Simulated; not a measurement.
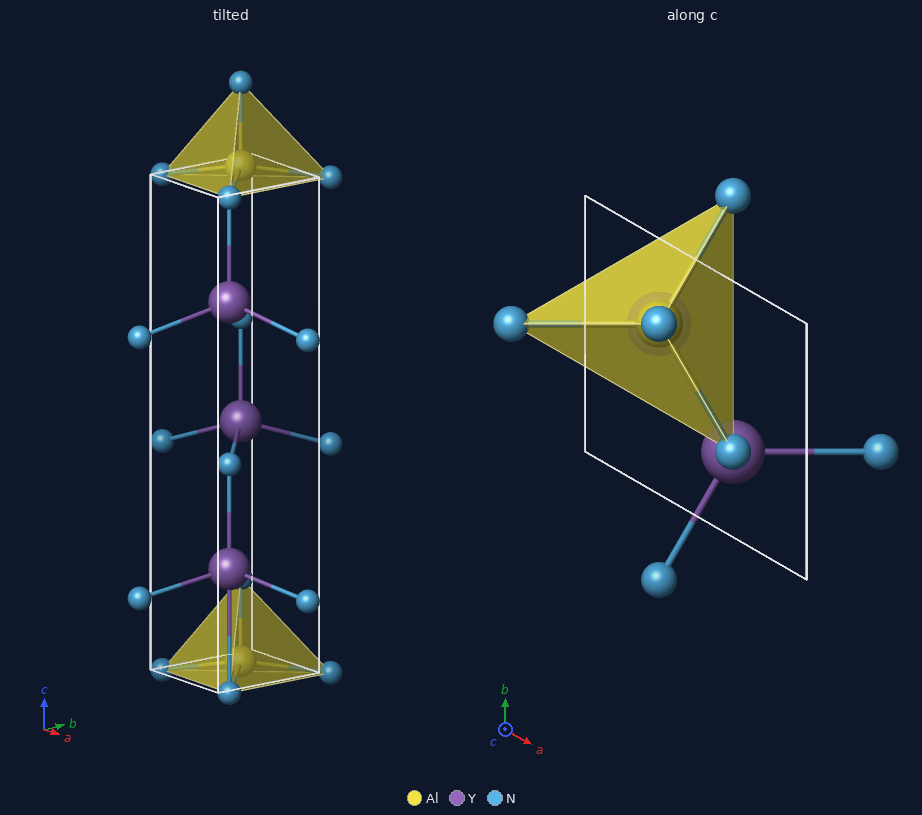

Structure drawing (polyhedral), viewed slightly off an axis and along the c axis. The edges of the conventional unit cell are marked. A few atoms beyond the faces are included.

Y3AlN4, space group P3m1 (No. 156), a = 3.700 Å, b = 3.700 Å, c = 10.944 Å, α = 90.00°, β = 90.00°, γ = 120.00°. Source of the structure: a structure type filled with these elements by a generator (whether the compound takes this form wasn't checked). Earlier steps of the study, as a rule a relaxation of our own, may have changed the cell and positions, so they can lie some per cent off the listed ones. An electronic-structure calculation with the program was run on it.

This one geometry was computed with an electronic-structure code (DFT, plane waves, PAW) at five levels of theory: r2SCAN, PBE, PBE with spin-orbit coupling, PBE0 and HSE06. It was relaxed beforehand with r2SCAN.

Q: Which level gives the highest pressure at this volume, and what does that say about its equilibrium volume?

A: Highest: PBE (1.3 GPa) and PBE with spin-orbit coupling (1.3 GPa), which points to the largest equilibrium volume. Lowest, with the smallest volume: PBE0 (-1.0 GPa) and HSE06 (-1.1 GPa). Levels within 0.5 GPa of each other can't be told apart.

Q: How does the band gap change with the level of theory?

A: PBE with spin-orbit coupling: a gap of 1.62 eV, indirect; PBE: a gap of 1.63 eV, indirect; r2SCAN: a gap of 2.01 eV, indirect; HSE06: a gap of 2.63 eV, indirect; PBE0: a gap of 3.32 eV, indirect.

Q: Collect the results in a table.

A:
| level | cutoff (eV) | k-mesh of the run's cell | gap (eV) | pressure (GPa) |
| --- | --- | --- | --- | --- |
| r2SCAN | 500 | 12×12×2 | 2.01 | 0.0 |
| PBE | 420 | 12×12×2 | 1.63 | 1.3 |
| PBE with spin-orbit coupling | 420 | 12×12×2 | 1.62 | 1.3 |
| PBE0 | 420 | 6×6×2 | 3.32 | -1.0 |
| HSE06 | 420 | 6×6×2 | 2.63 | -1.1 |

Gaps are taken on the k-mesh, the band path or extra points of each run.

Timing: 5 timed runs behind this (inputs of 8 atoms) took 10 s to 1.9 min of wall time each (median 41 s), on 4 threads of Arm Neoverse V1. For example: PBE band structure, 10 s; r2SCAN single point, 12 s; HSE06 single point, 1.8 min; PBE0 single point, 1.9 min. Launch command: `dft run input.yaml --threads 4 --pin off --max-ram 6451MiB --backend cpu --events-out ev --progress --plain --runs-dir out`. Each time covers all that its run computed. The hosts were shared, so the times are rough. The program was a development build.
